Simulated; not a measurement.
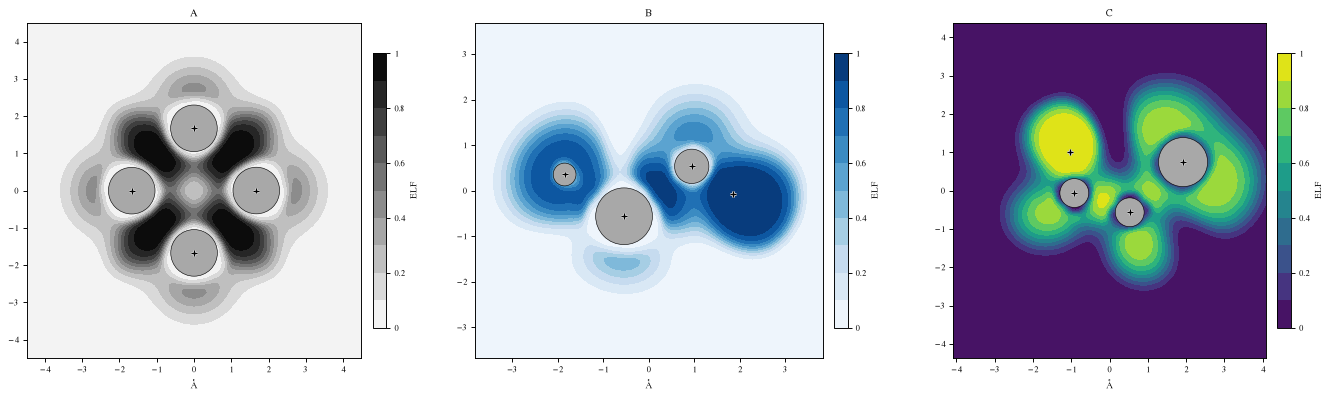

The ELF of 3 systems, each on a plane through atoms (crosses mark nuclei in the plane; grey discs cover the cores).

The calculation used RKS PBE0-D4/def2-TZVPP.

System 1: CH5FS2Si (SMILES C[SiH](F)SS), the plane of atoms Si2, C1 and H8. Geometry: PBE0-D4/def2-TZVP.

```yaml
atoms:
  - { symbol: C, position_ang: [-0.8290, -0.4963, 1.0574] }
  - { symbol: Si, position_ang: [0.5350, -0.7428, -0.1632] }
  - { symbol: F, position_ang: [1.8866, -0.1577, 0.4642] }
  - { symbol: S, position_ang: [0.1719, 0.1956, -2.0468] }
  - { symbol: S, position_ang: [-0.2016, 2.1169, -1.3816] }
  - { symbol: H, position_ang: [-0.5598, -0.9476, 2.0157] }
  - { symbol: H, position_ang: [-1.0197, 0.5669, 1.2141] }
  - { symbol: H, position_ang: [-1.7464, -0.9661, 0.6958] }
  - { symbol: H, position_ang: [0.7729, -2.1661, -0.5087] }
  - { symbol: H, position_ang: [1.0733, 2.5459, -1.3437] }
```

System 2: H8Si4 (SMILES [SiH2]1[SiH2][SiH2][SiH2]1), the plane of atoms Si2, Si3 and Si4. Geometry: PBE0-D4/def2-TZVP.

```yaml
atoms:
  - { symbol: Si, position_ang: [-0.2582, -1.5043, 0.6827] }
  - { symbol: Si, position_ang: [1.2196, -0.6395, -0.9477] }
  - { symbol: Si, position_ang: [0.2605, 1.5051, -0.6803] }
  - { symbol: Si, position_ang: [-1.2213, 0.6389, 0.9459] }
  - { symbol: H, position_ang: [0.4149, -2.0281, 1.9038] }
  - { symbol: H, position_ang: [-1.1970, -2.5428, 0.1739] }
  - { symbol: H, position_ang: [1.0447, -1.2243, -2.3064] }
  - { symbol: H, position_ang: [2.6599, -0.7199, -0.5763] }
  - { symbol: H, position_ang: [1.2012, 2.5391, -0.1662] }
  - { symbol: H, position_ang: [-0.4091, 2.0351, -1.9008] }
  - { symbol: H, position_ang: [-1.0554, 1.2253, 2.3050] }
  - { symbol: H, position_ang: [-2.6596, 0.7155, 0.5664] }
```

System 3: C2H5BrSi (SMILES BrC1C[SiH2]1), the plane of atoms C2, C3 and H7. Geometry: PBE0-D4/def2-TZVP.

```xyz
9

Br   -2.3154    0.3948    0.8448
C    -0.7715    0.3114   -0.2951
C     0.5724    0.7347    0.3030
Si    0.4728   -1.0528   -0.1795
H    -1.0132    0.7411   -1.2603
H     1.1410    1.4611   -0.2692
H     0.5654    0.9488    1.3672
H     1.1217   -1.5303   -1.4184
H     0.3153   -2.0551    0.8905
```

### Which map belongs to which system?

Panel A is system 2, H8Si4: the plane holds Si. Si–Si (2.36 Å): the ELF peaks at about 1 between the atoms, as expected for localised, covalent bonding. Panel B is system 1, CH5FS2Si: the plane holds C, Si, F and H. Si–F (1.60 Å): the ELF peaks at about 0.85 in the valence shell of F, 0.6 Å from its nucleus, and is about 0.50 at the midpoint. Panel C is system 3, C2H5BrSi: the plane holds Br, C and H. C–C (1.53 Å): the ELF peaks at about 0.90 between the atoms; a shared electron pair.

Cost: 3 timed runs behind this (PBE0-D4/def2-TZVPP single point; inputs of 9 to 12 atoms) needed 2 to 3.5 s of wall time each, on 4 threads of AMD EPYC 7B13 or Intel Xeon Platinum 8581C. Launch command: `dft run in.yaml --threads 4 --pin off --events-out ev --progress --plain --max-ram 10444MiB`. The hosts were shared with other jobs. The program was a development build.
